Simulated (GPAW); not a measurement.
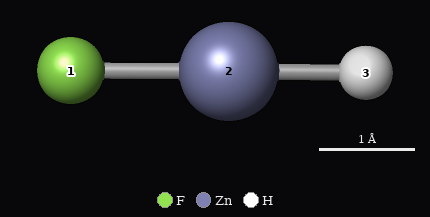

*The input geometry (ball-and-stick view, seen on its broad side; atoms are numbered from 1 in the order of the input). Sticks mark near contacts.*

# Property calculation of ZnHF

System: ZnHF.
Method: WC/real-space grid, scalar-relativistic datasets (GPAW 26.7.0).

Some settings of this run were made unusual or wrong on purpose. The geometry comes from this level: GFN2-xTB.

Input (calc.py):
```python
import numpy as np
from ase import Atoms
from ase.units import Debye
from gpaw import GPAW, setup_paths
from gpaw.atom.configurations import parameters
from gpaw.atom.generator import Generator

system = Atoms(['F', 'Zn', 'H'],
    positions=[[ -1.269770,   0.743230,  -0.610620],
               [  0.059230,  -0.032330,   0.028750],
               [  1.210540,  -0.710900,   0.581870]])
system.center(vacuum=5.0)

for symbol in ['F', 'H', 'Zn']:
    Generator(symbol, xcname='WC', scalarrel=True, nofiles=True, txt=None).run(**parameters[symbol])
setup_paths.insert(0, '.')

calculator = GPAW(mode='fd',
                  h=0.16,
                  xc='WC',
                  occupations={'name': 'fermi-dirac', 'width': 1.0},
                  maxiter=62,
                  poissonsolver={'name': 'MomentCorrectionPoissonSolver', 'poissonsolver': 'fast', 'moment_corrections': 4},
                  txt='mol.txt')
system.calc = calculator

energy = system.get_potential_energy()
print(f'Energy                  {energy:.5f} eV')
forces = system.get_forces()
print('Forces (eV/Ang)')
for symbol, f in zip(system.symbols, forces):
    print(f'{symbol:2} {f[0]:9.4f} {f[1]:9.4f} {f[2]:9.4f}')
dipole = system.get_dipole_moment() / Debye
print(f'Dipole = {np.linalg.norm(dipole):.3f} D')
homo, lumo = calculator.get_homo_lumo()
print(f'HOMO: {homo:.3f} eV')
print(f'LUMO = {lumo:.3f} eV')
print(f'Gap = {lumo - homo:.3f} eV')
```

Machine: 1 thread of Intel Xeon @ 2.90GHz (Ice Lake), 192 GiB of memory available, shared host.

Launch command:
```bash
python calc.py
```

Output:
```
Energy                  -8.48586 eV
Forces (eV/Ang)
F    -1.8218    1.0534   -0.9133
Zn    1.2091   -0.7166    0.5853
H     0.5735   -0.3323    0.2761
Dipole = 1.389 D
HOMO: -8.780 eV
LUMO = -1.280 eV
Gap = 7.501 eV
```

What the run reported:

```csv
quantity,value
outcome,converged
energy relative to the program's reference atoms,−8.4859 eV
largest force,2.294 eV/Å
HOMO,−8.78 eV
LUMO,−1.28 eV
dipole moment,1.39 D
wall time,3.3 min
peak memory,1.1 GiB
```

What went wrong:

Some settings of this run were drawn to be unusual or wrong (smear set to fermi-dirac; width set to 1.0). It converged; results that depend on the unusual settings are not reference values. Further notes kept with the run: fractional occupations; datasets made with stock radii, not tested.
